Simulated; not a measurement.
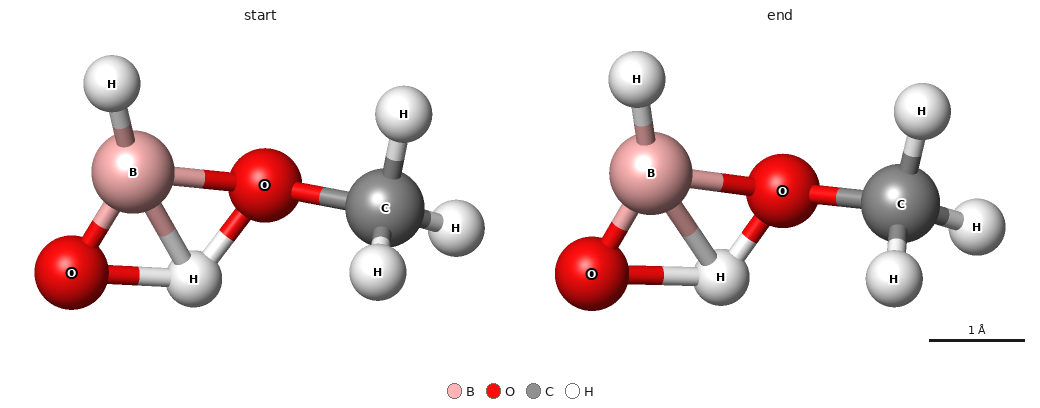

The structure of CH$_{5}$BO$_{2}$ before (left) and after (right) a saddle-point search, at one scale.

A ball-and-stick model, seen from a free direction.

Theory: RKS PBE-D4/def2-SVP.

Input file:
```yaml
crystal:
  periodic: [false, false, false]
  atoms:
    - {symbol: B, position_ang: [-1.312412, 0.199189, 0.544937]}
    - {symbol: O, position_ang: [0.227953, 0.285654, 0.531334]}
    - {symbol: C, position_ang: [1.117707, -0.392224, -0.416806]}
    - {symbol: O, position_ang: [-1.720778, 1.365190, 0.180461]}
    - {symbol: H, position_ang: [-0.370791, 1.285471, 0.096079]}
    - {symbol: H, position_ang: [-1.859694, -0.873836, 0.756980]}
    - {symbol: H, position_ang: [2.089786, -0.031024, -0.295963]}
    - {symbol: H, position_ang: [0.777828, -0.387925, -1.385939]}
    - {symbol: H, position_ang: [1.043910, -1.488635, -0.115771]}
basis:
  gaussian: {orbitals: def2-SVP}
hamiltonian: {xc: pbe, dispersion: d4}
saddle:
  f_tol: 0.05
  max_steps: 40
  mode_guess:
    - [-0.3809, 0.1248, -0.0123]
    - [0.0371, 0.2220, -0.0656]
    - [0.0063, 0.0742, -0.0316]
    - [-0.3233, -0.0243, -0.0153]
    - [0.6543, -0.4716, 0.0556]
    - [0.0599, -0.0514, 0.0495]
    - [0.0001, 0.0296, 0.0147]
    - [-0.0022, 0.0263, -0.0156]
    - [-0.0513, 0.0703, 0.0205]
```

Launched with:
```bash
dft run in.yaml --threads 2 --pin off --events-out ev --progress --plain --max-ram 4352MiB
```

**Summarise the run.**

The energy falls by 7.98 kcal/mol in 7 geometry steps. The largest force component goes from 3.8 to 0.01 eV/Å. H5 moves most after the best rigid fit: 0.12 Å. By element the largest moves are H 0.12 Å, B 0.07 Å, C 0.07 Å, O 0.06 Å. Some distances before and after: B1–H5 1.506 → 1.614 Å, O2–H5 1.244 → 1.139 Å, O4–H5 1.355 → 1.459 Å, C3–H8 1.027 → 1.111 Å. Bond angles that change, for instance: O4–B1–H6 134.5° → 141.9°, B1–O2–H5 64.4° → 70.9°, H8–C3–H9 103.4° → 109.4°. Cost: 58 s on 2 threads of Intel Xeon Platinum 8175M @ 2.50GHz, with other jobs on the host.
